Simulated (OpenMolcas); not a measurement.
**quartet PO2, step by step**

We compute a single-point energy (UHF/STO-3G), then a single-point energy (CASSCF(3,3)/STO-3G), then the energy (CASPT2(3,3)/STO-3G), then the energy (NEVPT2(3,3)/STO-3G), then a single-point energy (MRCI(3,3)/STO-3G) of quartet PO2. 

The results are computed with OpenMolcas 26.06.

### Step 1. The structure to begin with

PO2: 3 atoms, total charge 0, spin state quartet. SMILES of the parent species: `[O]P=O`. The shape is that of a GFN2-xTB optimisation. That shape belongs to the parent species and isn't relaxed for this state.

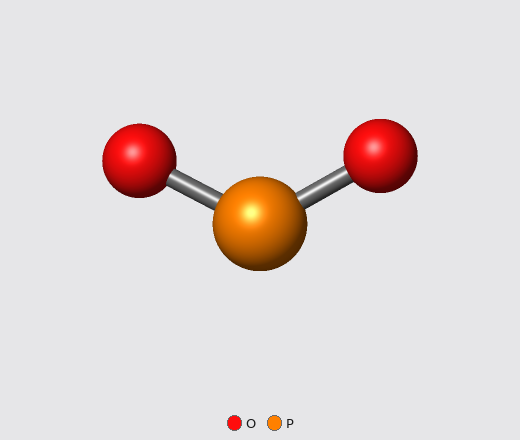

The structure, seen from a chosen angle (oxygen red, phosphorus orange).

### Step 2. The energy at UHF/STO-3G (run 1)

File step1.inp:

```
* O2P Hartree-Fock
>>> EXPORT MOLCAS_PRINT=2

&GATEWAY
 BasLib=$CurrDir
 Coord
 3
 bohr
 O      0.62684105     2.31739004     0.60030930
 P     -0.76333597     0.14556560    -0.40086760
 O      0.13649492    -2.46295565    -0.19944170
 Basis=STO-3G
 Group=NoSym

&SEWARD

&SCF
 UHF
 Spin=4
 Scramble=0.25
 PrOrbitals=1 1
```

The basis set STO-3G is read from a file made from the Basis Set Exchange's data (not shown).

Started as:

```console
$ export MOLCAS_MEM=1860
$ pymolcas step1.inp > step1.log
```

Standard output:

```text
--- Start Module: gateway ---
[...]
--- Stop Module: gateway /rc=_RC_ALL_IS_WELL_ ---
--- Start Module: seward ---
[...]
      Basis functions           19
--- Stop Module: seward /rc=_RC_ALL_IS_WELL_ ---
--- Start Module: scf ---
[...]
       Convergence after  53 Iterations
[...]
::    Total SCF energy                               -484.4043759506
[...]
      Total spin, S                                     1.5056728534
[...]
      Total electronic charge=   31.000000
      Total            charge=   -0.000000
[...]
      Dipole Moment (debye):
      Origin of the operator (angstrom)=   -0.0961    0.0183   -0.0505
                   X=  1.9008E-01               Y= -3.6562E-02               Z=  9.9790E-02           Total=  2.1777E-01
      Quadrupole Moment (debye*angstrom):
[...]
--- Stop Module: scf /rc=_RC_ALL_IS_WELL_ ---
[...]
```

It took 2.6 s on 1 thread of Arm Neoverse V1, shared host; peak memory 0.37 GiB.

### Step 3. A single-point energy at CASSCF(3,3)/STO-3G (run 2)

File step2.inp:

```
>>> EXPORT MOLCAS_PRINT=2

&GATEWAY
 BasLib = $CurrDir
 Coord
 3
 bohr
 O      0.62684105     2.31739004     0.60030930
 P     -0.76333597     0.14556560    -0.40086760
 O      0.13649492    -2.46295565    -0.19944170
 Basis = STO-3G
 Group = NoSym

&SEWARD

&RASSCF
 FileOrb = $CurrDir/step1.UnaOrb
 Spin = 4
 Nactel = 3 0 0
 Inactive = 14
 Ras2 = 3
 OrbListing = Nothing
```

The basis set STO-3G is read from a file made from the Basis Set Exchange's data (not shown).

Started as:

```console
$ export MOLCAS_MEM=1860
$ pymolcas step2.inp > step2.log
```

Standard output:

```text
--- Start Module: gateway ---
[...]
--- Stop Module: gateway /rc=_RC_ALL_IS_WELL_ ---
--- Start Module: seward ---
[...]
      Basis functions           19
--- Stop Module: seward /rc=_RC_ALL_IS_WELL_ ---
--- Start Module: rasscf ---
[...]
      Number of active orbitals                  3
[...]
      Spin quantum number                      1.5
[...]
      Active orbitals                            3
[...]
      Number of CSFs                             1
[...]
      Number of root(s) required                 1
[...]
      Convergence after 12 iterations
[...]
      printout of CI-coefficients larger than  0.05 for root  1
      energy=    -484.398541
      conf/sym  111     Coeff  Weight
             1  uuu   1.00000 1.00000
      Natural orbitals and occupation numbers for root  1
      sym 1:   1.000000   1.000000   1.000000
      ************************************************************************************************************************
      *                                                    Final results                                                     *
[...]
::    RASSCF root number  1 Total energy:   -484.39854055
[...]
      Total electronic charge=   31.000000
      Total            charge=   -0.000000
[...]
      Dipole Moment (debye):
      Origin of the operator (angstrom)=   -0.0961    0.0183   -0.0505
                   X=  2.3418E-01               Y= -4.4870E-02               Z=  1.2272E-01           Total=  2.6817E-01
      Quadrupole Moment (debye*angstrom):
[...]
--- Stop Module: rasscf /rc=_RC_ALL_IS_WELL_ ---
[...]
```

It took 1.8 s on 1 thread of Arm Neoverse V1, shared host; peak memory 0.37 GiB.

### Step 4. A single-point energy at CASPT2(3,3)/STO-3G (run 3)

File step3.input:

```
&GATEWAY
  BASLIB=$CurrDir
  COORD
  3
  bohr
  O      0.62684105     2.31739004     0.60030930
  P     -0.76333597     0.14556560    -0.40086760
  O      0.13649492    -2.46295565    -0.19944170
  BASIS=STO-3G
  GROUP=NoSym

&SEWARD

&RASSCF
  FILEORB=$CurrDir/step2.RasOrb
  SPIN=4
  NACTEL=3 0 0
  INACTIVE=14
  RAS2=3
  ORBLISTING=Nothing

&CASPT2
  IMAGINARY=0.1
  FROZEN=7
```

The basis set STO-3G is read from a file made from the Basis Set Exchange's data (not shown).

Started as:

```console
$ export MOLCAS_MEM=1860
$ pymolcas step3.input > step3.log
```

Standard output:

```text
--- Start Module: gateway ---
[...]
--- Stop Module: gateway /rc=_RC_ALL_IS_WELL_ ---
[...]
      Basis functions           19
[...]
--- Start Module: rasscf ---
[...]
      Number of active orbitals                  3
[...]
      Spin quantum number                      1.5
[...]
      Active orbitals                            3
[...]
      Number of CSFs                             1
[...]
      Number of root(s) required                 1
[...]
      Convergence after  4 iterations
[...]
      printout of CI-coefficients larger than  0.05 for root  1
      energy=    -484.398541
      conf/sym  111     Coeff  Weight
             1  uuu   1.00000 1.00000
      Natural orbitals and occupation numbers for root  1
      sym 1:   1.000000   1.000000   1.000000
      ************************************************************************************************************************
      *                                                    Final results                                                     *
[...]
::    RASSCF root number  1 Total energy:   -484.39854055
[...]
      Total electronic charge=   31.000000
      Total            charge=   -0.000000
[...]
      Dipole Moment (debye):
      Origin of the operator (angstrom)=   -0.0961    0.0183   -0.0505
                   X=  2.3418E-01               Y= -4.4870E-02               Z=  1.2272E-01           Total=  2.6817E-01
      Quadrupole Moment (debye*angstrom):
[...]
--- Stop Module: rasscf /rc=_RC_ALL_IS_WELL_ ---
--- Start Module: caspt2 ---
[...]
      E2 (Variational):          -0.0669042441
      Total energy:            -484.4654447965
[...]
      Reference weight:           0.96325
[...]
::    CASPT2 Root  1     Total energy:   -484.46544480
[...]
--- Stop Module: caspt2 /rc=_RC_ALL_IS_WELL_ ---
[...]
```

Wall time 1.8 s (1 thread of Arm Neoverse V1, shared host); peak memory 0.37 GiB.

### Step 5. A single-point energy at NEVPT2(3,3)/STO-3G (run 4)

File step4.inp:

```
&gateway
  baslib=$CurrDir
  coord
  3
  bohr
  O      0.62684105     2.31739004     0.60030930
  P     -0.76333597     0.14556560    -0.40086760
  O      0.13649492    -2.46295565    -0.19944170
  basis=STO-3G
  group=NoSym

&seward

&rasscf
  fileorb=$CurrDir/step2.RasOrb
  spin=4
  nactel=3 0 0
  inactive=14
  ras2=3
  orblisting=Nothing

&caspt2
  sc-nevpt2
  frozen=7
```

The basis set STO-3G is read from a file made from the Basis Set Exchange's data (not shown).

Started as:

```console
$ export MOLCAS_MEM=1860
$ pymolcas step4.inp > step4.log
```

Standard output:

```text
--- Start Module: gateway ---

                                              &GATEWAY

                       available to each process: 1.9 GB of memory, 1 thread

 Basis Set     1 Label: O.STO-3G
 Basis set is read from library:.
 basistype.tbl is not found

 Basis Set     2 Label: P.STO-3G
 Basis set is read from library:.
 basistype.tbl is not found

 Basis Set     3 Label: O.STO-3G
 Basis set is read from library:.
 basistype.tbl is not found

++    Symmetry information:
      ---------------------

[... 218 lines left out ...]
      Note: transformation to natural orbitals
[... 7 lines left out ...]
      Natural orbitals and occupation numbers for root  1
[... 20 lines left out ...]
      Final state energy(ies):
[... 60 lines left out ...]
      Natural orbitals for root   1 are written to the RASORB.1 file
[... 75 lines left out ...]
 Compute H0 matrices for state    1
[... 14 lines left out ...]
--- Stop Module: caspt2 /rc=-6 ---

.########################.
.# Non-zero return code #.
.########################.

    Timing: Wall=1.53 User=1.15 System=0.37
```

Run time: 1.8 s. Hardware: 1 thread of Arm Neoverse V1, shared host; peak memory 0.37 GiB.

The job broke off with an error.

### Step 6. The energy at MRCI(3,3)/STO-3G (run 5)

File step5.input:

```
&GATEWAY
  BasLib=$CurrDir
  Coord
  3
  bohr
  O      0.62684105     2.31739004     0.60030930
  P     -0.76333597     0.14556560    -0.40086760
  O      0.13649492    -2.46295565    -0.19944170
  Basis=STO-3G
  Group=NoSym

&SEWARD

&RASSCF
  FileOrb=$CurrDir/step2.RasOrb
  Spin=4
  Nactel=3 0 0
  Inactive=14
  Ras2=3
  OrbListing=Nothing

&MOTRA
  LumOrb
  Frozen=7

&GUGA
  Electrons=17
  Spin=4
  Inactive=7
  Active=3
  CIAll=1

&MRCI
  SDCI
```

The basis set STO-3G is read from a file made from the Basis Set Exchange's data (not shown).

Started as:

```console
$ export MOLCAS_MEM=1860
$ pymolcas step5.input > step5.log
```

Standard output:

```text
--- Start Module: gateway ---
[...]
--- Stop Module: gateway /rc=_RC_ALL_IS_WELL_ ---
[...]
      Basis functions           19
[...]
      Number of active orbitals                  3
[...]
      Spin quantum number                      1.5
[...]
      Active orbitals                            3
[...]
      Number of CSFs                             1
[...]
      Number of root(s) required                 1
[...]
      Convergence after  4 iterations
[...]
      printout of CI-coefficients larger than  0.05 for root  1
      energy=    -484.398541
      conf/sym  111     Coeff  Weight
             1  uuu   1.00000 1.00000
      Natural orbitals and occupation numbers for root  1
      sym 1:   1.000000   1.000000   1.000000
      ************************************************************************************************************************
      *                                                    Final results                                                     *
[...]
::    RASSCF root number  1 Total energy:   -484.39854055
[...]
      Dipole Moment (debye):
      Origin of the operator (angstrom)=   -0.0961    0.0183   -0.0505
                   X=  2.3418E-01               Y= -4.4870E-02               Z=  1.2272E-01           Total=  2.6817E-01
      Quadrupole Moment (debye*angstrom):
[...]
--- Start Module: guga ---
[...]
--- Stop Module: guga /rc=_RC_ALL_IS_WELL_ ---
--- Start Module: mrci ---
[...]
       (But an ACPF correction will be computed)
       USE THE DEFAULT ACPF G-VALUE GFAC=  0.11764705882352941
[...]
                      CI ENERGY:  -484.48952297
[...]
                ACPF CORRECTION:    -0.01116713
[...]
      Total electronic charge=   31.000000
      Total            charge=   -0.000000
[...]
     ACPF CORRECTION:     -0.01116713
[...]
  CI State   1     Total energy:   -484.48952297     QDav:     -0.01286665     QACPF:     -0.01116713
[...]
```

It took 2 s on 1 thread of Arm Neoverse V1, shared host; peak memory 0.37 GiB.

### Step 7. Outcome

| quantity | value |
| --- | --- |
| run 1, UHF/STO-3G: total energy | -484.40438 Eh |
| run 1, UHF/STO-3G: dipole moment | 0.22 D |
| run 1, UHF/STO-3G: HOMO energy (highest over α and β) | -4.63 eV |
| run 1, UHF/STO-3G: LUMO energy (lowest over α and β) | 6.30 eV |
| run 1, UHF/STO-3G: ⟨S²⟩ | 3.773 |
| run 2, CASSCF(3,3)/STO-3G: total energy | -484.39854 Eh |
| run 2, CASSCF(3,3)/STO-3G: dipole moment (CASSCF density) | 0.27 D |
| run 3, CASPT2(3,3)/STO-3G: total energy | -484.46544 Eh |
| run 3, CASPT2(3,3)/STO-3G: dipole moment (CASSCF density) | 0.27 D |
| run 5, MRCI(3,3)/STO-3G: total energy | -484.48952 Eh |
| run 5, MRCI(3,3)/STO-3G: dipole moment (CASSCF density) | 0.27 D |
| run 4, NEVPT2(3,3)/STO-3G | no result (crashed) |

**Reading.** Mulliken charges (run 2, CASSCF(3,3)/STO-3G) run from -0.31 on O1 to +0.61 on P2. Mulliken charges (run 5, MRCI(3,3)/STO-3G) of the CASSCF density run from -0.31 on O1 to +0.61 on P2; they depend strongly on the basis. 1 of the 5 runs gave no usable result.
